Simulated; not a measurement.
Single-point calculation of WO

The run: single-point calculation of WO (2 atoms in the cell). Method and program: DFT PBEsol+U, scalar-relativistic, plane waves, PAW, Ueff = 4 eV on W d, no spin polarisation.

The structure was built on a prototype by a generator; it need not be a known phase. It belongs to a series of runs on one base structure; here: no spin polarisation. Figures and captions count atoms from 1; the log counts them from 0 in places.

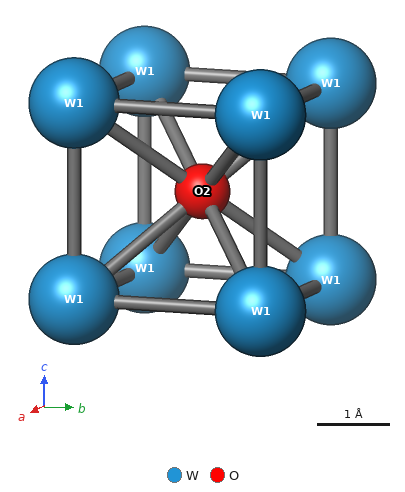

Figure 1. The structure as given in the input (ball-and-stick view of the cell of the calculation, seen slightly off an axis; atoms are numbered from 1 in the order of the input). An atom can appear more than once, as a periodic image. Near neighbours in the periodic cell (some may lie outside the picture): W has 8 O at 2.41 Å and 6 W at 2.79 Å; O has 8 W at 2.41 Å.

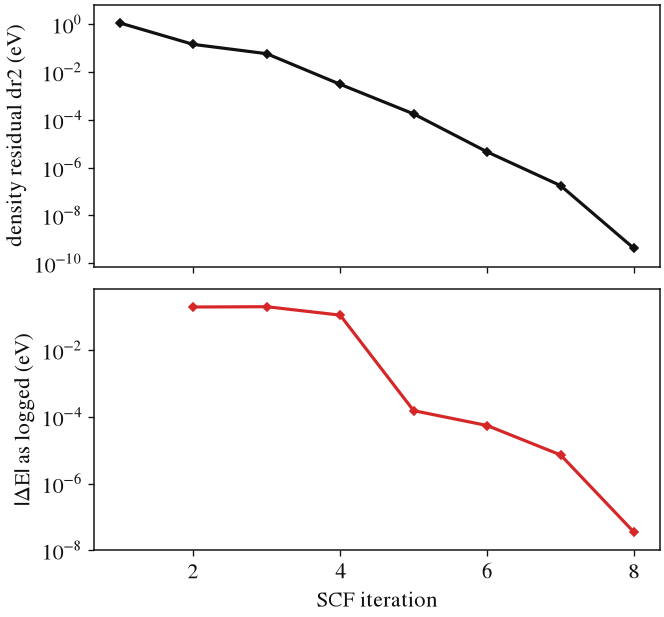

Figure 2. Convergence of the self-consistent field: density residual dr2 and size of the energy change against the SCF iteration. The residual falls at every step.

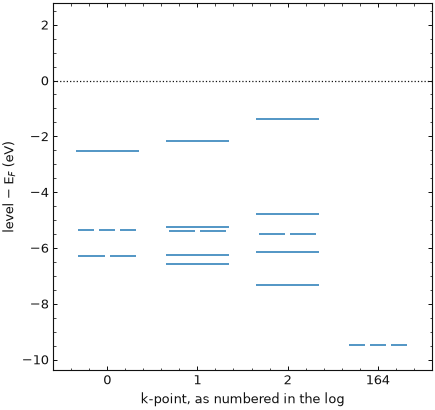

Figure 3. Kohn–Sham levels near the Fermi level (dotted) at the few k-points that the log prints; levels within 0.02 eV of each other stand side by side. The system is metallic on the full mesh.

The input and output of the run follow.

Input file
```yaml
crystal:
  lattice:
    - [2.7878950436, 0.0, 0.0]
    - [0.0, 2.7878950436, 0.0]
    - [0.0, 0.0, 2.7878950436]
  atoms:
    - { symbol: W, position: [0.0, 0.0, 0.0] }
    - { symbol: O, position: [0.5, 0.5, 0.5] }
basis:
  ecutwfc: 420
kpoints:
  mp_grid: { grid: [16, 16, 16] }
hamiltonian:
  xc: pbesol
  hubbard: { sites: [{ species: W, l: d, u_eff: 4.0 }] }
scf:
  occupations: { method: gaussian, width: 0.05 }
output:
  forces: true
  stress: true
  eigenvalues: true
```

Command:
```bash
dft run input.yaml --threads 1 --pin off --max-ram 2560MiB --backend cpu --events-out ev --progress --plain --runs-dir out
```

Log
```
W: projections on atomic orbitals take those of the free atom [Kr 4d10 4f14] 5s2 5p6 5d4 6s2, of charge +0.00 (hamiltonian.pseudopotentials.projection_atoms); the dataset's partial waves leave at most 6.5e-5 of an orbital's norm unspanned inside its sphere
O: projections on atomic orbitals take those of the free atom [He] 2s2 2p4, of charge +0.00 (hamiltonian.pseudopotentials.projection_atoms); the dataset's partial waves leave at most 1.9e-8 of an orbital's norm unspanned inside its sphere
Engine: dft, x86_64-unknown-linux-gnu
Pseudopotentials: kind: paw
Pseudopotential: W, paw, valence charge 14, recommended cutoff 420 eV (normal), W.paw
Pseudopotential: O, paw, valence charge 6, recommended cutoff 420 eV (normal), O.paw
Functional definition: PBEsol
  exchange = pbesol_x
  correlation = pbesol_c
Crystal: 2 atoms, lattice volume = 21.669 Å³
Basis set: ecut = 420 eV, 437 PW (Γ), exchange–correlation on 40×40×40 points (8 copies of the dense FFT grid, shifted against one another)
Bands: 14, of which v1, the nominal top of the filled ones, is band 10 counted from 1 (9 counted from 0)
Symmetry: 48 space group operations
Space group: Pm-3m (ITA 221), of the structure as read, at distance tolerance 2.8e-5 Å
k-points: 165 of 4096
Non-local potential: W, projectors of the file, l = 0: 3, l = 1: 2, l = 2: 2, l = 3: 1
Non-local potential: O, projectors of the file, l = 0: 2, l = 1: 2, l = 2: 1
PAW form: soft (Blöchl's): semilocal exchange-correlation on the pseudo side does not see the compensation charge
PAW frozen core: W, regenerated for the run's functional, and the local potential with it (the file was generated under x = pbe(κ = 0.804, μ = 0.2195149727645171), c = pbe(β = 0.06672455060314922))
PAW frozen core: O, regenerated for the run's functional, and the local potential with it (the file was generated under x = pbe(κ = 0.804, μ = 0.2195149727645171), c = pbe(β = 0.06672455060314922))
PAW one-centre angular grid: W, 590 points (default); XC on 64 Gauss nodes
PAW one-centre angular grid: O, 110 points (default); XC on 64 Gauss nodes
Initial density: superposition of atomic densities (chi_scale 0.1, normalization cell, long waves kept (reshape's long-wave potential 0.00 eV rms))
Initial wavefunctions: pseudopotential atomic-orbital guess
Functional: x = pbesol(κ = 0.804, μ = 0.12345679012345678), c = pbesol(β = 0.046)
SCF iter   1: F=—  HF=-10809.316957 eV  |F-HF|=—  |Δ(HF+E_count)|=         —  Δρ=8.14e-2  dr2=1.13e0  ethr=3.10e-3  ⟨swp⟩=5.3  Hψ=11044  notcnv=0
preconditioner: auto → none  [metal: Δε(μ)=0.011 eV  Ē_g=10.030 eV  σ=0.050 eV  W_gap=0.13  n_scr=6 (ndim 8)  ℏωp=27.6 eV  f_vac=0.000  D(μ)=2.92/eV (n_scr^D=32)  sad-step TF]
SCF iter   2: F=—  HF=-10809.515113 eV  |F-HF|=—  |Δ(HF+E_count)|=   1.98e-1  Δρ=4.14e-2  dr2=1.43e-1  ethr=3.10e-3  ⟨swp⟩=2.1  Hψ=4774  notcnv=0  defer=38
SCF iter   3: F=—  HF=-10809.717306 eV  |F-HF|=—  |Δ(HF+E_count)|=   2.02e-1  Δρ=2.38e-2  dr2=5.84e-2  ethr=7.15e-4  ⟨swp⟩=2.1  Hψ=3744  notcnv=0  defer=40
SCF iter   4: F=—  HF=-10809.830077 eV  |F-HF|=—  |Δ(HF+E_count)|=   1.13e-1  Δρ=4.06e-3  dr2=3.06e-3  ethr=2.92e-4  ⟨swp⟩=2.0  Hψ=4132  notcnv=0  defer=33
SCF iter   5: F=—  HF=-10809.829923 eV  |F-HF|=—  |Δ(HF+E_count)|=   1.54e-4  Δρ=7.96e-4  dr2=1.77e-4  ethr=1.53e-5  ⟨swp⟩=2.2  Hψ=3579  notcnv=0  defer=33
SCF iter   6: F=—  HF=-10809.829868 eV  |F-HF|=—  |Δ(HF+E_count)|=   5.52e-5  Δρ=2.09e-4  dr2=4.57e-6  ethr=8.84e-7  ⟨swp⟩=2.3  Hψ=3730  notcnv=0  defer=33
SCF iter   7: F=—  HF=-10809.829875 eV  |F-HF|=—  |Δ(HF+E_count)|=   7.23e-6  Δρ=3.30e-5  dr2=1.77e-7  ethr=2.29e-8  ⟨swp⟩=2.6  Hψ=3662  notcnv=0  defer=33
SCF iter   8: F=-10809.829875 eV  HF=-10809.829875 eV  |F-HF|=6.49e-10  |Δ(HF+E_count)|=   3.46e-8  Δρ=2.77e-6  dr2=4.16e-10  ethr=5.00e-10  ⟨swp⟩=5.7  Hψ=9867  notcnv=0
SCF 1 converged in 8 iterations: F = -10809.829875 eV  dr2 = 4.16e-10
  greatest PAW one-centre occupation: 1.000 electrons in one spin orbital (limit 2), on the W atom at site 0 (counted from 0), in its partial waves of l = 0
SCF converged after 8 iterations
Free energy (F): -10809.829875 eV
Harris-Foulkes:  -10809.829875 eV  (|F-HF|=6.49e-10)
Internal energy: -10809.826356 eV  (E = F + TS)
E sigma→0 (E₀):  -10809.828116 eV
Entropy (-TS):   -0.003519 eV (-1.759 meV/atom)
Fermi energy:    21.069241 eV
--- Per-component energies (eV) ---
  E_band       = -63.513335
  E_kinetic    = 626.544273
  E_local      = -793.281339  (includes V_loc(G=0)·N_el)
  E_nonlocal   = 53.773161
  E_hartree    = 272.521561
  E_xc         = -337.441752
  E_vxc        = -331.414377  (∫ρ·V_xc dr)
  E_hubbard    = 3.971808  (on-site DFT+U / exact-exchange correction)
  E_vhub       = -1.396582  (the Hubbard potential's part of the band-sum identity)
  E_paw        = -8588.283165  (= ΣΔE_a)
  E_vpaw       = -162.783529  (= ΣTr[D̂ρ^β])
  E_aug_tail   = 0.002201  (compensation charges beyond the density's cutoff)
  E_ewald      = -2047.890184
  E_core_change = 0.257080  (= ΣΔE_core)
  E_smearing   = -0.003519  (= −TS)
  E_closure    = -0.000000  (closes the sum)
  Σ components = -10809.829875   (vs F -10809.829875, Δ=0.00e0)
--- Forces (eV/Å), atoms counted from 1 ---
  atom   1  W     -0.00000000     0.00000000    -0.00000000
  atom   2  O      0.00000000    -0.00000000    -0.00000000
  max |Σ_I F_I| component: 2.65e-29 eV/Å
--- Stress (GPa, compression-positive) ---
        2.808382      -0.000000       0.000000
        0.000000       2.808382      -0.000000
        0.000000       0.000000       2.808382
  P = ⅓ Tr σ = 2.8084 GPa (28.084 kbar)
--- Band table (eV; the first three rows and the last of 165) ---
  k-point 0: bands = ["-54.2526", "-18.1642", "-18.1642", "-18.1642", "-1.1031", "14.7878", "14.7878", "15.7012", "15.7012", "15.7012", "18.5481", "23.8914", "23.8914", "23.8914"]
  k-point 1: bands = ["-54.2507", "-18.1984", "-18.1613", "-18.1613", "-1.0574", "14.5034", "14.8203", "15.6686", "15.6686", "15.8080", "18.8977", "23.8779", "23.8779", "23.9067"]
  k-point 2: bands = ["-54.2458", "-18.2947", "-18.1530", "-18.1530", "-0.9258", "13.7587", "14.9144", "15.5756", "15.5756", "16.2810", "19.6814", "23.8456", "23.8456", "23.9508"]
  k-point 164: bands = ["-54.1078", "-18.7454", "-18.7454", "-18.7454", "0.9981", "11.5896", "11.5896", "11.5896", "23.9223", "23.9223", "23.9223", "24.7762", "24.7762", "27.7291"]
Occupation matrices written to [file]
```

Summary

- outcome: converged
- space group (tolerance 0.01 Å): Pm-3m (221)
- electrons treated: 20
- free energy: −10809.8299 eV
- Fermi energy: 21.069 eV
- gap on the k-point mesh: none (metallic)
- pressure: 2.81 GPa
- largest force (length of the vector): under 0.001 eV/Å
- hardware: 1 thread of Intel Xeon @ 2.50GHz (Skylake/Cascade Lake), 189 GiB of memory available, shared host
- wall time: 16 s
- peak memory: 0.38 GiB

Remarks

Spin–orbit coupling is left out, which matters for W.
